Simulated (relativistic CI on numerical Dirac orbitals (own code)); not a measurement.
Run report: Ru²⁺, relativistic CI calculation

System: Ru²⁺.
Method: Dirac-Coulomb-Breit CI, KLI orbitals optimised for each configuration, model QED (radiative potential, 1s self-energy scaled to tabulated hydrogen-like ionisation energies), valence Slater integrals scaled by 0.65, one configuration in a parametric crystal field (relativistic CI on numerical Dirac orbitals, in-house).

## Input
```
atom Ru  Z=44  charge=2  electrons=42
nucleus A=102  rms_radius_fm=4.4809
hamiltonian dirac-coulomb  breit=on  qed=on  c_scale=1
orbitals kli  potential=per-configuration
slater_scale 0.65
correlation none
mixing on
configurations
  [Kr] 4d6
end
crystal_field D4h 10Dq=25650 Ds=1860 Dt=540
```

The program writes its results to a structured record and prints no log; tables and figures of this report are taken from that record.

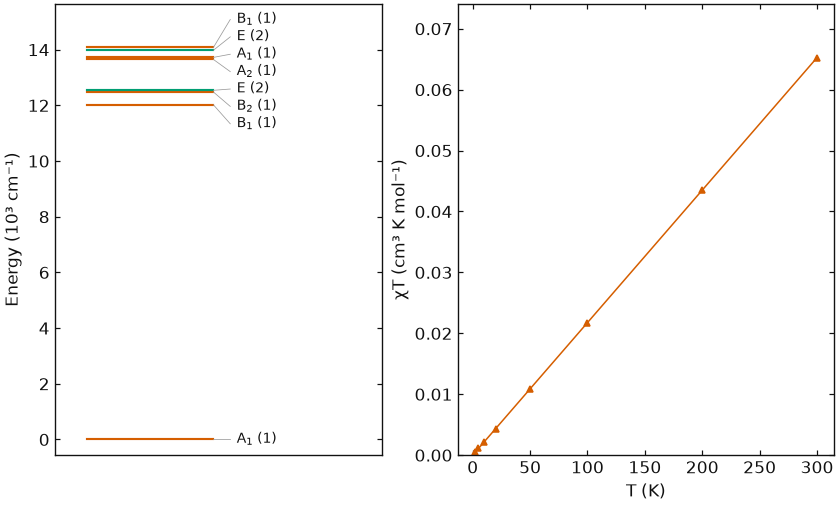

Figure 1. Ru²⁺ (4d⁶) in a field of D4h symmetry with 10Dq = 25,650, Ds = 1,860, Dt = 540 cm⁻¹. Labels give the double-group representation and, in brackets, the degeneracy; the lowest 8 of 160 levels are drawn. One open-shell configuration in a parametric field without covalency; powder susceptibility by Van Vleck's formula. The ground level is A₁, a singlet, with total spin S = 0.04 (from expectation values). The next level lies at 12,000 cm⁻¹ (B₁). The field lowers the ground state by 33,800 cm⁻¹ against the free ion. χT is close to 0 cm³ K mol⁻¹ at 2 K, 0.0109 at 50 K and 0.0653 at 300 K, an effective moment of 0.72 μB at room temperature.

## Results in brief

| quantity | value |
| --- | --- |
| outcome | converged |
| levels computed | 160 |
| hardware | 1 CPU thread, shared host |

## Remarks

Limits: the configuration is the one typed, which at low charge need not be the free ion's ground configuration.
